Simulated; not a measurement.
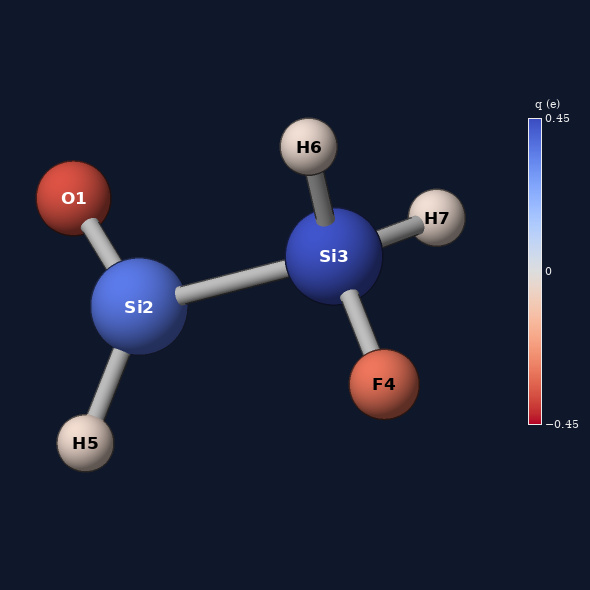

Atoms are coloured by their Mulliken charges. The geometry was computed by an optimisation with PBE-D4/def2-SVP. No frequency run is at hand to confirm it as a minimum. Method: RKS PBE-D4/def2-SVP.

List the Mulliken charges.

| atom | value (e) |
| --- | --- |
| O1 | −0.37 |
| Si2 | 0.36 |
| Si3 | 0.44 |
| F4 | −0.30 |
| H5 | −0.05 |
| H6 | −0.04 |
| H7 | −0.04 |

Mulliken values depend strongly on the basis set and can even reverse the polarity of a bond.

Timing: the run behind this (7 atoms in its input) took 11 s of wall time on 2 threads of Arm Neoverse V1. The host was shared, so the time is rough. The program was a development build.
